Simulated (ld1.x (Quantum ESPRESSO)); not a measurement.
**Tl: pseudopotential generation**

- system: thallium (Tl, Z = 81), core [Xe] 4f14 5d10, reference valence 6s2 6p1, valence charge 3.
- method: PAW potential, LDA (PZ), scalar-relativistic, made with ld1.x (Quantum ESPRESSO) 7.5

### The input
```
 &input
   title='Tl', zed=81., rel=1, dft='PZ', iswitch=3,
   config='[Xe] 4f14 5d10 6s2 6p1 6d-2',
   nld=3, rlderiv=3.75, eminld=-3.0, emaxld=5.0, deld=0.02
 /
 &inputp
   pseudotype=3, lpaw=.true., tm=.true., lloc=-2, rcloc=2.40,
   nlcc=.true., new_core_ps=.true., rcore=0.85,
   which_augfun='BG', rmatch_augfun=1.10,
   file_pseudopw='Tl.UPF', file_wfcaegen='ae.wfc', file_wfcncgen='nc.wfc', file_beta='beta', file_chi='chi', file_wfcusgen='us.wfc'
 /
6
6S  1  0   2.00   0.00  1.50  1.90  0.0
6S  1  0   0.00   0.50  1.50  1.90  0.0
6P  2  1   1.00   0.00  2.50  3.45  0.0
6P  2  1   0.00   1.15  2.50  3.45  0.0
6D  3  2  -2.00   0.30  2.10  2.90  0.0
6D  3  2  -2.00   2.70  2.10  2.90  0.0
 &test
   configts(1)='6s2 6p1'
 /
```

Hardware: 1 CPU thread, shared host.

Run as:
```bash
ld1.x < Tl.in > Tl.out
```

### The program's output
```
     Program LD1 v.7.5
     --------------------------- All-electron run ----------------------------

     Tl
     scalar relativistic calculation

     atomic number is 81.00
     dft =PZ   lsd =0 sic =0 latt =0  beta=0.20 tr2=1.0E-14
     Exchange-correlation= PZ
                           (   1   1   0   0   0   0   0)
     mesh =1281 r(mesh) = 100.03807 a.u. xmin = -7.00 dx = 0.01250
     1 Ry =  13.60569312 eV, c = 137.03599908

     n l     nl                  e(Ry)          e(Ha)          e(eV)
     1 0     1S 1( 2.00)     -6289.3485     -3144.6743    -85570.9463
     2 0     2S 1( 2.00)     -1119.8997      -559.9499    -15237.0120
     2 1     2P 1( 6.00)      -963.4373      -481.7187    -13108.2324
     3 0     3S 1( 2.00)      -267.2846      -133.6423     -3636.5922
     3 1     3P 1( 6.00)      -222.2673      -111.1336     -3024.1004
     4 0     4S 1( 2.00)       -59.6014       -29.8007      -810.9177
     4 1     4P 1( 6.00)       -44.8436       -22.4218      -610.1276
     3 2     3D 1(10.00)      -175.5924       -87.7962     -2389.0561
     5 0     5S 1( 2.00)        -9.6503        -4.8251      -131.2983
     5 1     5P 1( 6.00)        -5.6047        -2.8024       -76.2563
     4 2     4D 1(10.00)       -27.5548       -13.7774      -374.9028
     4 3     4F 1(14.00)        -8.4090        -4.2045      -114.4105
     5 2     5D 1(10.00)        -1.1480        -0.5740       -15.6188
     6 0     6S 1( 2.00)        -0.7227        -0.3614        -9.8332
     6 1     6P 1( 1.00)        -0.1897        -0.0948        -2.5808

     final scf error:  5.6E-15 reached in  29 iterations

     Etot =  -40469.956488 Ry,  -20234.978244 Ha, -550621.808682 eV

     Ekin =   45586.962068 Ry,   22793.481034 Ha,  620242.216306 eV
     Encl = -100962.062992 Ry,  -50481.031496 Ha,-1373658.846130 eV
     Eh   =   15639.915205 Ry,    7819.957602 Ha,  212791.886748 eV
     Exc  =    -734.770769 Ry,    -367.385385 Ha,   -9997.065605 eV

     normalization and overlap integrals

     s(1S/1S) =  1.000000  <r> =   0.0163  <r2> =    0.0004  r(max) =   0.0100
     s(2S/2S) =  1.000000  <r> =   0.0688  <r2> =    0.0056  r(max) =   0.0582
     s(2P/2P) =  1.000000  <r> =   0.0624  <r2> =    0.0048  r(max) =   0.0482
     s(3S/3S) =  1.000000  <r> =   0.1777  <r2> =    0.0361  r(max) =   0.1642
     s(3P/3P) =  1.000000  <r> =   0.1794  <r2> =    0.0373  r(max) =   0.1642
     s(4S/4S) =  1.000000  <r> =   0.3919  <r2> =    0.1733  r(max) =   0.3699
     s(4P/4P) =  1.000000  <r> =   0.4179  <r2> =    0.1984  r(max) =   0.3889
     s(3D/3D) =  1.000000  <r> =   0.1625  <r2> =    0.0309  r(max) =   0.1327
     s(5S/5S) =  1.000000  <r> =   0.8759  <r2> =    0.8603  r(max) =   0.8030
     s(5P/5P) =  1.000000  <r> =   1.0067  <r2> =    1.1452  r(max) =   0.8986
     s(4D/4D) =  1.000000  <r> =   0.4400  <r2> =    0.2236  r(max) =   0.3938
     s(4F/4F) =  1.000000  <r> =   0.4677  <r2> =    0.2629  r(max) =   0.3563
     s(5D/5D) =  1.000000  <r> =   1.3924  <r2> =    2.2846  r(max) =   1.1113
     s(6S/6S) =  1.000000  <r> =   2.4716  <r2> =    6.9778  r(max) =   2.0762
     s(6P/6P) =  1.000000  <r> =   3.7715  <r2> =   16.7920  r(max) =   2.9097

     ------------------------ End of All-electron run ------------------------

     --------------------- Generating PAW atomic setup --------------------

      Generating local potential from pseudized AE potential:
      Matching radius rcloc =   2.4000
      Enforcing V''(0)=0 (lloc=-2)

      Local pseudo, rcloc= 2.412 Estimated cut-off energy=     5.59 Ry

      Computing core charge for nlcc:

       r > 0.85 : true rho core
      Core charge pseudized with two Bessel functions
      Integrated core pseudo-charge :  30.83
      Wfc-us  6S rcutus= 1.879  Estimated cut-off energy=    12.03 Ry
      Wfc-us  6S rcutus= 1.879  Estimated cut-off energy=    13.54 Ry
      Wfc-us  6P rcutus= 3.423  Estimated cut-off energy=     6.56 Ry
      Wfc-us  6P rcutus= 3.423  Estimated cut-off energy=    12.08 Ry
      Wfc-us  6D rcutus= 2.874  Estimated cut-off energy=    12.20 Ry
      Wfc-us  6D rcutus= 2.874  Estimated cut-off energy=    15.88 Ry

     Required augmentation: BG   radius:    1.100000
     Message from routine us2paw:
     WARNING: using Bloechl style augmentation functions is not a good idea, as analytical overlap are not implemented in pwscf: use BESSEL or GAUSS instead.
     Message from routine us2paw:
     WARNING: using Bloechl style augmentation functions is not a good idea, as analytical overlap are not implemented in pwscf: use BESSEL or GAUSS instead.
     Message from routine us2paw:
     WARNING: using Bloechl style augmentation functions is not a good idea, as analytical overlap are not implemented in pwscf: use BESSEL or GAUSS instead.
     Message from routine us2paw:
     WARNING: using Bloechl style augmentation functions is not a good idea, as analytical overlap are not implemented in pwscf: use BESSEL or GAUSS instead.
     Message from routine us2paw:
     WARNING: using Bloechl style augmentation functions is not a good idea, as analytical overlap are not implemented in pwscf: use BESSEL or GAUSS instead.
     Message from routine us2paw:
     WARNING: using Bloechl style augmentation functions is not a good idea, as analytical overlap are not implemented in pwscf: use BESSEL or GAUSS instead.
     Message from routine us2paw:
     WARNING: using Bloechl style augmentation functions is not a good idea, as analytical overlap are not implemented in pwscf: use BESSEL or GAUSS instead.
     Message from routine us2paw:
     WARNING: using Bloechl style augmentation functions is not a good idea, as analytical overlap are not implemented in pwscf: use BESSEL or GAUSS instead.
     Message from routine us2paw:
     WARNING: using Bloechl style augmentation functions is not a good idea, as analytical overlap are not implemented in pwscf: use BESSEL or GAUSS instead.
     Message from routine us2paw:
     WARNING: using Bloechl style augmentation functions is not a good idea, as analytical overlap are not implemented in pwscf: use BESSEL or GAUSS instead.
     Message from routine us2paw:
     WARNING: using Bloechl style augmentation functions is not a good idea, as analytical overlap are not implemented in pwscf: use BESSEL or GAUSS instead.
     Message from routine us2paw:
     WARNING: using Bloechl style augmentation functions is not a good idea, as analytical overlap are not implemented in pwscf: use BESSEL or GAUSS instead.
     Message from routine us2paw:
     WARNING: using Bloechl style augmentation functions is not a good idea, as analytical overlap are not implemented in pwscf: use BESSEL or GAUSS instead.
     Message from routine us2paw:
     WARNING: using Bloechl style augmentation functions is not a good idea, as analytical overlap are not implemented in pwscf: use BESSEL or GAUSS instead.
     Message from routine us2paw:
     WARNING: using Bloechl style augmentation functions is not a good idea, as analytical overlap are not implemented in pwscf: use BESSEL or GAUSS instead.
     Message from routine us2paw:
     WARNING: using Bloechl style augmentation functions is not a good idea, as analytical overlap are not implemented in pwscf: use BESSEL or GAUSS instead.
     Message from routine us2paw:
     WARNING: using Bloechl style augmentation functions is not a good idea, as analytical overlap are not implemented in pwscf: use BESSEL or GAUSS instead.
     Message from routine us2paw:
     WARNING: using Bloechl style augmentation functions is not a good idea, as analytical overlap are not implemented in pwscf: use BESSEL or GAUSS instead.
     Message from routine us2paw:
     WARNING: using Bloechl style augmentation functions is not a good idea, as analytical overlap are not implemented in pwscf: use BESSEL or GAUSS instead.
     Message from routine us2paw:
     WARNING: using Bloechl style augmentation functions is not a good idea, as analytical overlap are not implemented in pwscf: use BESSEL or GAUSS instead.
     Message from routine us2paw:
     WARNING: using Bloechl style augmentation functions is not a good idea, as analytical overlap are not implemented in pwscf: use BESSEL or GAUSS instead.
     Message from routine us2paw:
     WARNING: using Bloechl style augmentation functions is not a good idea, as analytical overlap are not implemented in pwscf: use BESSEL or GAUSS instead.
     Message from routine us2paw:
     WARNING: using Bloechl style augmentation functions is not a good idea, as analytical overlap are not implemented in pwscf: use BESSEL or GAUSS instead.
     Message from routine us2paw:
     WARNING: using Bloechl style augmentation functions is not a good idea, as analytical overlap are not implemented in pwscf: use BESSEL or GAUSS instead.
     Message from routine us2paw:
     WARNING: using Bloechl style augmentation functions is not a good idea, as analytical overlap are not implemented in pwscf: use BESSEL or GAUSS instead.
     Gaussians generated with zeta:    25.000000

 %%%%%%%%%%%%%%%%%%%%%%%%%%%%%%%%%%%%%%%%%%%%%%%%%%%%%%%%%%%%%%%%%%%%%%%%%%%%%%
     Error in routine new_paw_hamiltonian (1):
     negative rho
 %%%%%%%%%%%%%%%%%%%%%%%%%%%%%%%%%%%%%%%%%%%%%%%%%%%%%%%%%%%%%%%%%%%%%%%%%%%%%%

     stopping ...
```

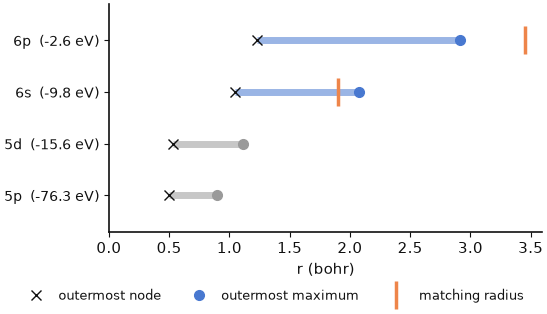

*Outer shells of the all-electron reference atom: each bar runs from the outermost node (or the nucleus) to the outermost maximum of u(r); the tick is the radius chosen for the pseudo-wave. Shells without a tick have no pseudo-wave of their own. Levels, nodes and maxima are from ld1.x, scalar-relativistic.*

- Radii against the shells: 6s: 1.90 bohr, between node and maximum; 6p: 3.45 bohr, outside the maximum.

### Outcome

| quantity | value |
| --- | --- |
| outcome | ended with an error |

### Diagnosis

The generator stopped with the message “new_paw_hamiltonian: negative rho”. In words: the spherical valence density built from the smooth waves and the augmentation charge turned negative at some radius.

Cost: the run behind this lasted 0.23 s of wall time on one thread (processor not recorded).
